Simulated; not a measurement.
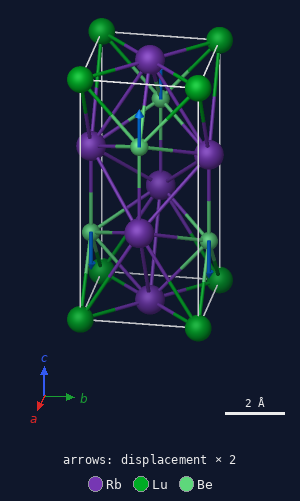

This is a relaxation of crystalline Rb$_{3}$LuBe$_{2}$ (a generated structure, set up in P-4m2) (coarse preliminary run). The starting structure is drawn; blue arrows show the displacements (the part carried along by the change of the cell is left out), magnified 2 times.

The picture is a ball-and-stick view of the cell of the calculation, seen from a free direction.

The calculation used DFT PBE, scalar-relativistic, plane waves, PAW. Set-up: plane-wave cutoff 420 eV; k-point mesh 4 × 4 × 2; occupations gaussian; smearing width 0.1 eV; no spin polarisation; cell and atoms relaxed; force threshold 0.04 eV/Å; at most 70 steps.

> Which element moves most?

Beryllium: up to 0.71 Å, against 0.03 Å for rubidium.

> Describe the change and its energy.

The largest moves relative to the cell, 0.71 Å, are those of Be atoms. By element the largest moves are Be 0.71 Å, Rb 0.03 Å. Lu stays in place. The drawn cell changes as follows: a = b 4.122 → 5.345 Å (+29.7 %), c 9.043 → 8.570 Å (−5.2 %); the volume changes by +59.3 %. Among the contacts that change: Be–Rb 3.094 → 4.131 Å, Lu–Rb 2.915 → 3.779 Å, Rb–Rb 3.662 → 4.351 Å, Be–Rb 3.254 → 3.823 Å. Bond angles that change, for instance: Rb–Be–Rb 81.9° → 120.1°, Lu–Be–Lu 81.9° → 120.1°, Rb–Be–Lu 55.2° → 75.6°. The space group stays P-4m2 (No. 115). Over 8 accepted moves (10 points after the start) the energy falls by 597 meV per atom. Largest force component: 1.4 eV/Å at the start, 0.026 eV/Å at the end. The pressure goes from 10.42 to 0.10 GPa. The SCF was repeated twice at an unchanged geometry on a basis and grid sized afresh for the cell, which shifted the energy by 13.0 meV per atom at most.

Limits of the set-up: the k-point mesh may be coarse for a cell with partly filled bands.

The PBE cell relaxation behind this (6 atoms in its input) took 1.8 min on one thread of Intel Xeon 6975P-C (Granite Rapids), with a peak memory of 0.52 GiB. Command: `dft run input.yaml --threads 1 --pin off --max-ram 2560MiB --backend cpu --events-out ev --progress --plain --runs-dir out`. The host was shared, so the time is rough. The program was a development build.
